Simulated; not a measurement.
# Layer-resolved density of states of H/K(100)

The density of states of H/K(100), projected onto the atoms of each layer (LDA, 3 × 3 k-points in the plane). Symbols along the top name the layers, the dashed line is the Fermi level. The brightest or darkest 1 % of values share one colour.

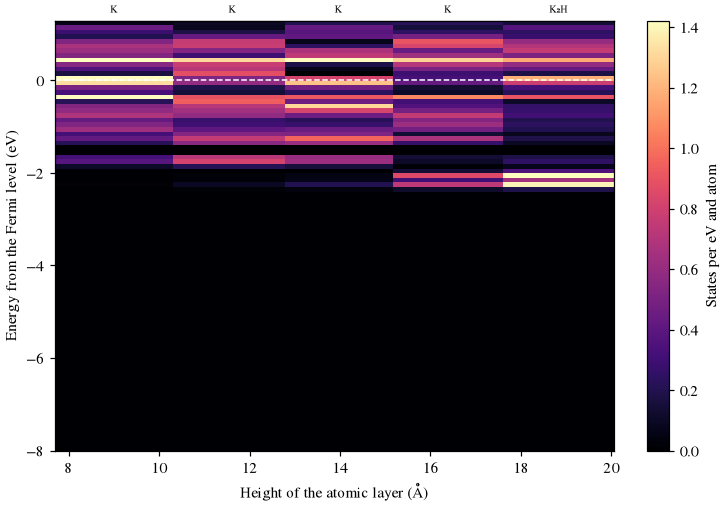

The filled K₂H states in this window gather around −2.0 eV: 59 % of them lie within 0.75 eV of it. Within 1 eV of the Fermi level the K layer at 9.0 Å has the most states, 0.70 per eV and atom, and the K₂H layer at 18.8 Å the fewest, 0.50. There is one H atom to 54.7 Å² of surface. H sits on the upper face alone, in hollows; whether it would rather sit elsewhere isn't told here. The lower face is bare. Only some of the empty bands were computed, so the map stops below the last of them and may lack states near its top.

Cost of the run (relaxation of atoms and DOS, LDA, K10H, 22 atoms, k-mesh 3×3×1, cutoff 420 eV): 2.1 min of wall time on 4 threads of Arm Neoverse V1, shared host.
